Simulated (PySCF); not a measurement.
**C3H4ClFSi: density, localisation and related maps**

```xyz
10

F    -2.4146   -0.1581   -0.1841
C    -1.0892   -0.0062   -0.2104
C    -0.3155    0.3953   -1.2207
Si    1.2658    0.2655   -0.2014
C    -0.2087   -0.2461    0.9669
Cl   -0.2282   -1.9543    1.5085
H    -0.6315    0.6783   -2.2086
H     2.1744   -0.8336   -0.4912
H     1.9184    1.5146    0.1764
H    -0.4621    0.3492    1.8419
```

Geometry: GFN2-xTB.

Computed with PBE0/pcSseg-1, SCF density, gas phase, non-relativistic (PySCF 2.14.0).

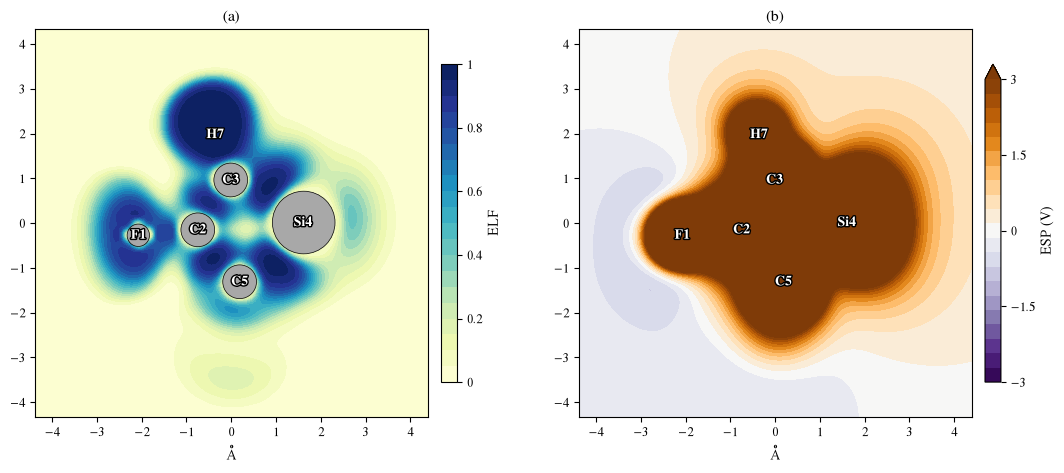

Figure 1. (a) ELF; (b) molecular electrostatic potential on the plane of atoms Si4, C3 and H7. Grey discs cover the atomic cores in the ELF map.

Question: What do the fields say about this system?

Answer:
- Atoms in the plane: F, C, Si and H.
- C–F (1.33 Å): the ELF peaks at about 0.85 between the atoms: a shared but strongly polarised pair.
- C–C (1.33 Å): the ELF peaks at about 0.90 between the atoms (a multiple bond).
- C–Si (1.89 Å): the ELF peaks at about 0.95 between the atoms; localised, covalent bonding.
- C–H (1.08 Å): the ELF climbs to about 1 towards the hydrogen, as it does in any bond to H; a covalent bond by its length.
- C–C (1.49 Å): the ELF peaks at about 0.95 between the atoms: a shared electron pair.
- The ELF also peaks beside F1, away from the bonds: lone-pair regions.
- In this plane, outside the dense part of the molecule, the potential is most negative (−0.7 V) near F1.

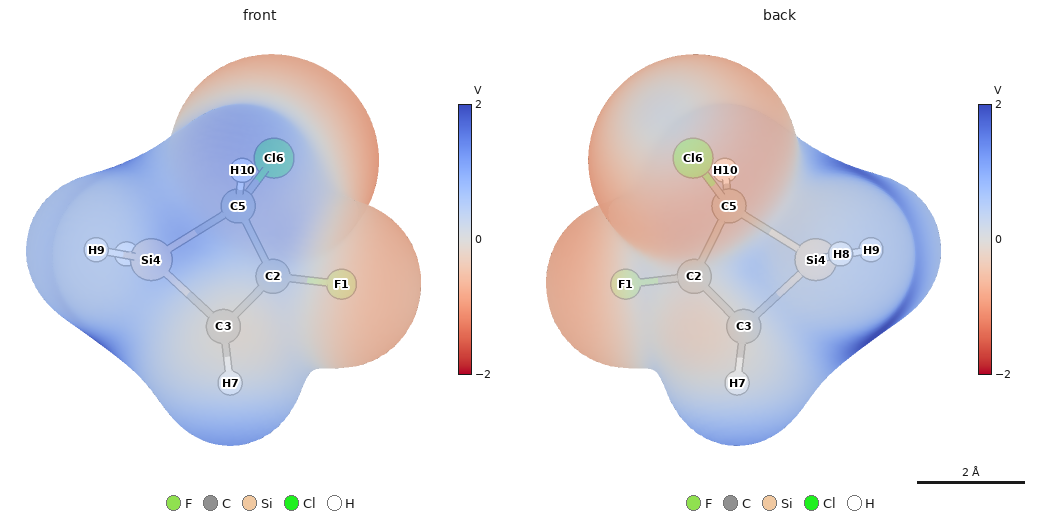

Figure 2. The molecular electrostatic potential painted on the density surface at 0.002 e/bohr³, seen from the front and from behind; red is negative and blue positive.

Question: Which sites attract a positive test charge, and which a negative one?

Answer: A positive charge is drawn to the negative regions and a negative charge to the positive ones. The most negative region (about −0.8 V) lies over Cl6, the most positive (about +1.9 V) over Si4.

Timing: the PBE0/pcSseg-1 NMR shielding run behind this (10 atoms in its input) took 15 s on one thread of Intel Xeon 6975P-C, with a peak memory of 0.66 GiB. The host was shared, so the time is rough.
